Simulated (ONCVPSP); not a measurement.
# Pseudopotential generation for germanium: ONCV, PBE

Aim: build the potential from the settings below, then test how well it stands in for the atom: other configurations, scattering, ghost states and the plane-wave cutoff that it needs.

Method: ONCVPSP 4.0.1.1 (patched build), PBE, scalar-relativistic.

## (1) The atom and the settings

Typed settings, in words:

- element: germanium (Ge, Z = 32)
- type: optimised norm-conserving Vanderbilt (ONCV)
- frozen core: [Ar] 3d10
- valence charge: 4
- reference configuration: 4s2 4p1 (charge +1)
- partial waves: 4s: rc 1.55 bohr, ncon 3, nbas 6, qcut 4.5 1/bohr, 2 projectors, debl 3.8 Ha; 4p: rc 1.70 bohr, ncon 4, nbas 9, qcut 5 1/bohr, 2 projectors, debl 1.1 Ha; d scattering state at 0.28 Ha: rc 1.60 bohr, ncon 4, nbas 7, qcut 5.5 1/bohr, 2 projectors, debl 0.8 Ha
- local potential: polynomial inside 1.40 bohr (lpopt 5, dvloc0 -1 Ha)
- core correction: polynomial model core, fcfact 0.6

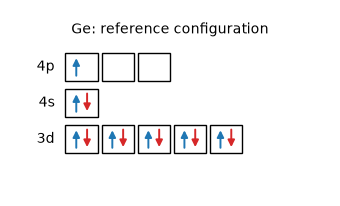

The outer shells as boxes. The arrows follow Hund's rule for the drawing; the calculation itself is spin-unpolarised.

An earlier all-electron run gives the scale for the radii.

All-electron outer shells of the reference configuration (PBE, scalar-relativistic, ld1.x):

```json
{"shell": "3p", "level (eV)": "-124.65", "outermost node (bohr)": "0.23", "outermost maximum (bohr)": "0.54"}
{"shell": "3d", "level (eV)": "-38.32", "outermost node (bohr)": "–", "outermost maximum (bohr)": "0.50"}
{"shell": "4s", "level (eV)": "-19.86", "outermost node (bohr)": "0.77", "outermost maximum (bohr)": "1.71"}
{"shell": "4p", "level (eV)": "-11.24", "outermost node (bohr)": "0.82", "outermost maximum (bohr)": "2.08"}
```

## (2) Generation

Contents of Ge.dat:

```
# ATOM AND REFERENCE CONFIGURATION
# atsym  z   nc   nv     iexc    psfile
  Ge 32.00    6    2        4      upf
#
#   n    l    f
    1    0    2.00
    2    0    2.00
    2    1    6.00
    3    0    2.00
    3    1    6.00
    3    2   10.00
    4    0    2.00
    4    1    1.00
#
# PSEUDOPOTENTIAL AND OPTIMIZATION
# lmax
    2
#
#   l,   rc,      ep,       ncon, nbas, qcut
    0    1.55    0.00    3    6    4.50
    1    1.70    0.00    4    9    5.00
    2    1.60    0.28    4    7    5.50
#
# LOCAL POTENTIAL
# lloc, lpopt,  rc(5),   dvloc0
    4    5    1.40   -1.00
#
# VANDERBILT-KLEINMAN-BYLANDER PROJECTORs
# l, nproj, debl
    0    2    3.80
    1    2    1.10
    2    2    0.80
#
# MODEL CORE CHARGE
# icmod, fcfact, rcfact
    1    0.60    0.00
#
# LOG DERIVATIVE ANALYSIS
# epsh1, epsh2, depsh
   -2.00    5.00    0.02
#
# OUTPUT GRID
# rlmax, drl
    6.00    0.01
#
# TEST CONFIGURATIONS
# ncnf
    4
# nvcnf
#   n    l    f
    2
    4    0    2.00
    4    1    2.00
#
    2
    4    0    2.00
    4    1    0.00
#
    2
    4    0    1.00
    4    1    0.00
#
    2
    4    0    1.00
    4    1    3.00
#
```

Started as:

```console
$ oncvpsp.x < Ge.dat > Ge.out
```

Output in Ge.out (without the consistency checks and plot data):

```text
ONCVPSP  (Optimized Norm-Conservinng Vanderbilt PSeudopotential)
scalar-relativistic version 4.0.1.1, modified

#   n    l    f        energy (Ha)
    1    0    2.00    -4.0315060E+02
    2    0    2.00    -5.0744657E+01
    2    1    6.00    -4.4384326E+01
    3    0    2.00    -6.5236233E+00
    3    1    6.00    -4.5806997E+00
    3    2   10.00    -1.4081896E+00
    4    0    2.00    -7.2980429E-01
    4    1    1.00    -4.1315242E-01

Reference configufation results
  iterations    26
  all-electron total energy (Ha)   -2.09855959D+03

Begin loop to  construct optimized pseudo wave functions
and semi-local pseudopoentials for all angular momenta

   Wellstate for l =  0  n =  6
     eigenvalue =   3.0702
     asymptotic potential =   3.5702
     half-point radius =  2.8847

Calculating optimized projector #   1

 for l=   0

    Fraction of norm inside rc  0.273463
    Optimizing pswf for qcut=   4.49 a_B^-1,  ecut=  10.09 Ha
    Residual kinetic energy error=  3.02D-04 Ha

    Energy error per electron        Cutoff
         Ha          eV             Ha
         0.01000     0.27211        6.28
         0.00100     0.02721        8.78
         0.00010     0.00272       15.81
         0.00001     0.00027       33.29

Calculating optimized projector #   2

 for l=   0

    Fraction of norm inside rc  0.080713
    Optimizing pswf for qcut=   4.49 a_B^-1,  ecut=  10.09 Ha
    Residual kinetic energy error=  4.59D-03 Ha

    Energy error per electron        Cutoff
         Ha          eV             Ha
         0.01000     0.27211        9.29
         0.00100     0.02721       15.76
         0.00010     0.00272       53.52
         0.00001     0.00027      103.79

   Wellstate for l =  1  n =  5
     eigenvalue =   0.6868
     asymptotic potential =   1.1868
     half-point radius =  3.5459

Calculating optimized projector #   1

 for l=   1

    Fraction of norm inside rc  0.189052
    Optimizing pswf for qcut=   4.99 a_B^-1,  ecut=  12.46 Ha
    Residual kinetic energy error=  2.06D-05 Ha

    Energy error per electron        Cutoff
         Ha          eV             Ha
         0.01000     0.27211        2.32
         0.00100     0.02721        7.79
         0.00010     0.00272       10.67
         0.00001     0.00027       16.69

Calculating optimized projector #   2

 for l=   1

    Fraction of norm inside rc  0.159332
    Optimizing pswf for qcut=   4.99 a_B^-1,  ecut=  12.46 Ha
    Residual kinetic energy error=  1.23D-03 Ha

    Energy error per electron        Cutoff
         Ha          eV             Ha
         0.01000     0.27211        4.37
         0.00100     0.02721       16.36
         0.00010     0.00272      108.14
         0.00001     0.00027      125.29

   Wellstate for l =  2  n =  4
     eigenvalue =   0.2800
     asymptotic potential =   0.7800
     half-point radius =  3.0395

   Wellstate for l =  2  n =  5
     eigenvalue =   1.0800
     asymptotic potential =   1.5800
     half-point radius =  3.9284

Calculating optimized projector #   1

 for l=   2

    Fraction of norm inside rc  0.099379
    Optimizing pswf for qcut=   5.51 a_B^-1,  ecut=  15.17 Ha
    Residual kinetic energy error=  3.10D-02 Ha

    Energy error per electron        Cutoff
         Ha          eV             Ha
         0.01000     0.27211       33.36
         0.00100     0.02721       64.41
         0.00010     0.00272       85.50

Calculating optimized projector #   2

 for l=   2

    Fraction of norm inside rc  0.099723
    Optimizing pswf for qcut=   5.51 a_B^-1,  ecut=  15.17 Ha
    Residual kinetic energy error=  1.96D-02 Ha

    Energy error per electron        Cutoff
         Ha          eV             Ha
         0.01000     0.27211       38.49
         0.00100     0.02721       86.92
         0.00010     0.00272      103.15
         0.00001     0.00027      154.91

Construct Vanderbilt / Kleinmman-Bylander projectors

B matrix Hermiticity error, ll=   0
   1   2   -2.3964E-04

  Orthonormal projector coefficients  8.5574E+00  9.6914E-01

B matrix Hermiticity error, ll=   1
   1   2    5.0873E-05

  Orthonormal projector coefficients  7.6765E+00  2.1589E+00

B matrix Hermiticity error, ll=   2
   1   2    3.3147E-05

  Orthonormal projector coefficients -2.0802E+01  5.0054E+00

Model core correction analysis
  based on d2Exc/dn_idn_j

d2excae - all-electron derivatives

   -1.108855D-02   -5.074655D-03
   -6.153226D-03   -2.889545D-03

d2excps - pseudofunction derivatives with no core correction

   -2.395869D-02   -1.082747D-02
   -1.248698D-02   -5.654732D-03

rms 2nd derivative error    7.850129E-03

Polynomial model core charge

d2excps - pseudofunction derivatives with core correction

   -1.198951D-02   -5.597263D-03
   -6.676295D-03   -3.158466D-03

rms 2nd derivative error    5.980710E-04

Pseudoatom total energy   -3.569550

Diagnostic tests using Vanderbilt-Kleinman-Bylander pseudopotentials
  1 or more projectors used as specified by nproj input data

   l    rcore       rmatch      e in        delta e   norm test  slope test

   0   1.5571661   1.6044450  -0.7298043  -0.0000029   1.0000223   1.0000124
   0   1.5571661   1.6044450   3.0701957   0.0000120   1.0007316   1.0007316

   1   1.7033529   1.7550704  -0.4131524   0.0000020   1.0000267   1.0000190
   1   1.7033529   1.7550704   0.6868476   0.0000099   1.0001549   1.0001549

   2   1.6044450   1.6531594   0.2800000   0.0000178   1.0002607   1.0002607
run_diag: lschvkbbe ERROR   2   3   2  60  1.07999999E+00  9.21999995E-01
   2   1.6044450   1.6531594   1.0800000  -0.1580000   0.3342419   0.2398502

 Testing for bound ghosts
   n   l    E NL Schr. Eq   E Basis Diag.   E Cutoff

   1   0       -0.729807       -0.720425     51.32

   2   1       -0.413150       -0.392737    135.34

       2                       -1.153639     98.76  WARNING - GHOST(-)
   3   2       -0.110544        0.085170     98.76

 Testing for highly-localized positive-energy ghosts
       l    <radius>/rc     E Basis Diag.   E Cutoff

       0        0.689318        3.721144     51.32  WARNING - GHOST(+)

Test configuration 0

   n   l     f        eae           eps        diff
   1   0  2.0000 -403.15060002
   2   0  2.0000  -50.74465659
   2   1  6.0000  -44.38432619
   3   0  2.0000   -6.52362329
   3   1  6.0000   -4.58069972
   3   2 10.0000   -1.40818962
   4   0  2.0000   -0.72980429   -0.72980721   -2.92D-06
   4   1  1.0000   -0.41315242   -0.41315044    1.98D-06

    Total energies and differences
      AE_ref= -2.09855959D+03  AE_tst= -2.09855959D+03  dif=  0.00D+00
      PS_ref= -3.56955003D+00  PS_tst= -3.56955003D+00  dif= -2.66D-15
      PSP excitation error=  2.66D-15

Test configuration 1

   n   l     f        eae           eps        diff
   1   0  2.0000 -402.81570560
   2   0  2.0000  -50.41248757
   2   1  6.0000  -44.05181077
   3   0  2.0000   -6.19192659
   3   1  6.0000   -4.24897334
   3   2 10.0000   -1.07715362
   4   0  2.0000   -0.43112376   -0.43054057    5.83D-04
   4   1  2.0000   -0.14315416   -0.14295050    2.04D-04

    Total energies and differences
      AE_ref= -2.09855959D+03  AE_tst= -2.09883316D+03  dif= -2.74D-01
      PS_ref= -3.56955003D+00  PS_tst= -3.84297499D+00  dif= -2.73D-01
      PSP excitation error= -1.45D-04

Test configuration 2

   n   l     f        eae           eps        diff
   1   0  2.0000 -403.55957955
   2   0  2.0000  -51.14734444
   2   1  6.0000  -44.78776752
   3   0  2.0000   -6.92516083
   3   1  6.0000   -4.98220147
   3   2 10.0000   -1.80786425
   4   0  2.0000   -1.07491036   -1.07741604   -2.51D-03

    Total energies and differences
      AE_ref= -2.09855959D+03  AE_tst= -2.09799220D+03  dif=  5.67D-01
      PS_ref= -3.56955003D+00  PS_tst= -3.00141085D+00  dif=  5.68D-01
      PSP excitation error= -7.56D-04

Test configuration 3

   n   l     f        eae           eps        diff
   1   0  2.0000 -404.08879965
   2   0  2.0000  -51.66384468
   2   1  6.0000  -45.30535013
   3   0  2.0000   -7.44173834
   3   1  6.0000   -5.49827965
   3   2 10.0000   -2.31871468
   4   0  1.0000   -1.48670540   -1.49620718   -9.50D-03

    Total energies and differences
      AE_ref= -2.09855959D+03  AE_tst= -2.09671363D+03  dif=  1.85D+00
      PS_ref= -3.56955003D+00  PS_tst= -1.71691528D+00  dif=  1.85D+00
      PSP excitation error= -6.68D-03

Test configuration 4

   n   l     f        eae           eps        diff
   1   0  2.0000 -402.88231889
   2   0  2.0000  -50.47638987
   2   1  6.0000  -44.11572528
   3   0  2.0000   -6.25782971
   3   1  6.0000   -4.31469004
   3   2 10.0000   -1.14104686
   4   0  1.0000   -0.46624101   -0.46660572   -3.65D-04
   4   1  3.0000   -0.16843102   -0.16842444    6.58D-06

    Total energies and differences
      AE_ref= -2.09855959D+03  AE_tst= -2.09854017D+03  dif=  1.94D-02
      PS_ref= -3.56955003D+00  PS_tst= -3.54996909D+00  dif=  1.96D-02
      PSP excitation error= -1.68D-04
```

Run time: 4 s. Hardware: 1 thread of Neoverse-V1, shared host.

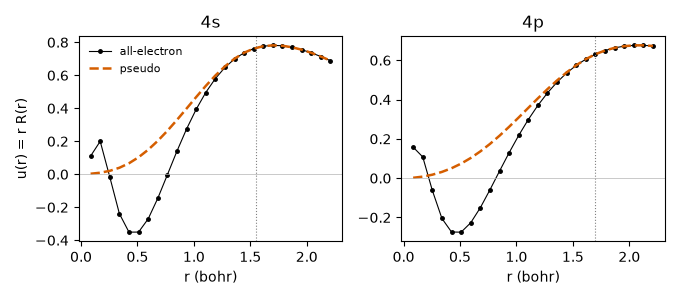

Bound waves of the atom and their pseudo partners (4s, 4p), with the matching radii dotted. The curves join 26 sampled radii, too few to resolve the innermost nodes.

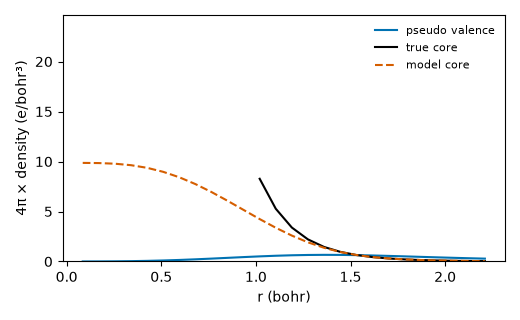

Valence density, true core and model core. The true core is left out near the nucleus, where the program caps it.

## (3) Transferability, from the output's test configurations

Energies count from the reference configuration 4s2 4p1; the error is all-electron less pseudo.

| valence configuration | charge | ΔE all-electron (eV) | error AE − PS (meV) |
| --- | --- | --- | --- |
| 4s2 4p2 | 0 | -7.444 | -3.9 |
| 4s2 4p0 | +2 | 15.439 | -21 |
| 4s1 4p0 | +3 | 50.231 | -182 |
| 4s1 4p3 | 0 | 0.528 | -4.6 |

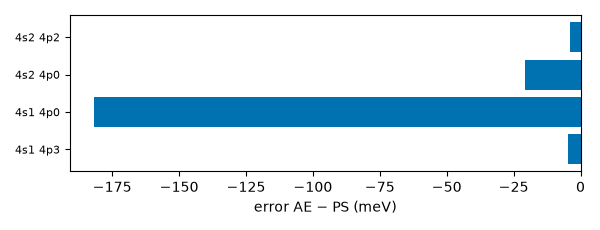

Error of the potential in each test configuration.

## (4) Logarithmic derivatives

Taken from the files of the generation run. The phase is arctan(r·R′/R) of the radial function R, unwrapped, with energies in Ha. A pole is an energy at which the radial function vanishes at the test radius. The pseudo phase is shifted by a multiple of π to meet the all-electron one at the reference energy. Levels narrower than the energy grid can be missing from the poles. The last column is the largest difference on the grid between −0.5 and +0.5 Ha.

| channel | radius (bohr) | reference (Ha) | poles AE | poles PS | window around the reference with phases within 0.05 rad (Ha) | largest difference near zero (rad) |
| --- | --- | --- | --- | --- | --- | --- |
| s | 1.58 | -0.73 | 2.98 | 2.98, 3.78 | below 3.7 | 0.001 |
| p | 1.72 | -0.41 | 2.78 | 2.64 | below 3.3 | 0.000 |
| d | 1.62 | 0.28 | -1.24, 4.91 | -1.04 | above -0.8 | 0.006 |

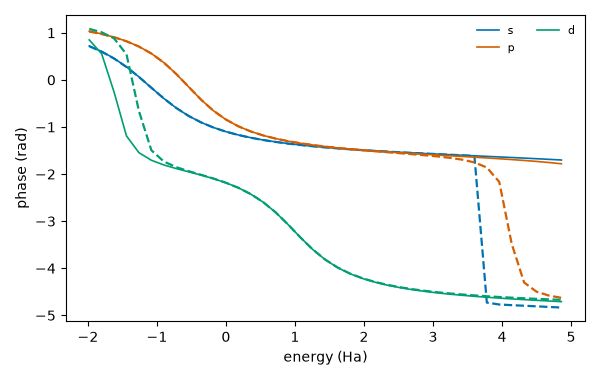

All-electron (solid) and pseudo (dashed) phases against energy.

## (5) Convergence and ghost test

From the same output: the cutoffs (Ha) at which the residual kinetic energy of the hardest occupied pseudo-wave falls to 1 and 0.1 mHa per electron are 8.8 Ha and 16 Ha.

The program's own ghost test: GHOST(-) flagged for d at -31.4 eV; GHOST(+) flagged for s at 101.3 eV.

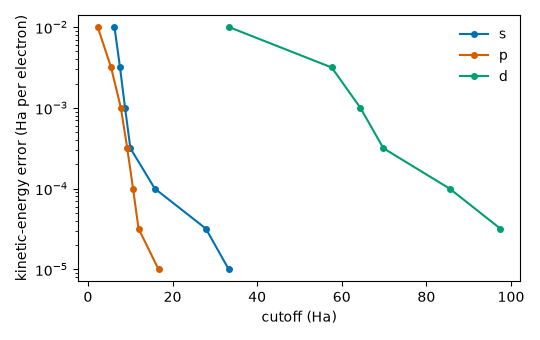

Convergence profile of the first projector's wave in each channel.

## (6) Summary of results

```
                                                quantity                  value
  cutoffs for 1 and 0.1 mHa per electron, occupied waves       8.8 Ha and 16 Ha
                                            bound ghosts         d at -31.39 eV
                                          GHOST(+) flags            s at 101 eV
                            largest test error (AE − PS)  -182 meV, for 4s1 4p0
largest phase difference near zero energy, channels read              0.006 rad
 rms error of d²Exc/dn², without and with the model core      7.85 and 0.60 mHa
```

What this shows: It has a bound ghost (d), a state that the atom doesn't have, and that rules the file out. By total energies transferability is poor: the largest error is 182 meV on 50.2 eV, for 4s1 4p0. That test lies far up in energy; among those under 40 eV, nearer to bonding, the largest error is 21 meV. By its cutoff, 8.8 Ha for the looser tolerance, it is soft on the atom. That counts occupied waves only; other projectors can need more. Near zero energy the phases of the channels with partial waves agree within 0.006 rad. The program also flags highly localised states, GHOST(+) (s). These are tests on the free atom; a crystal test is still owed.
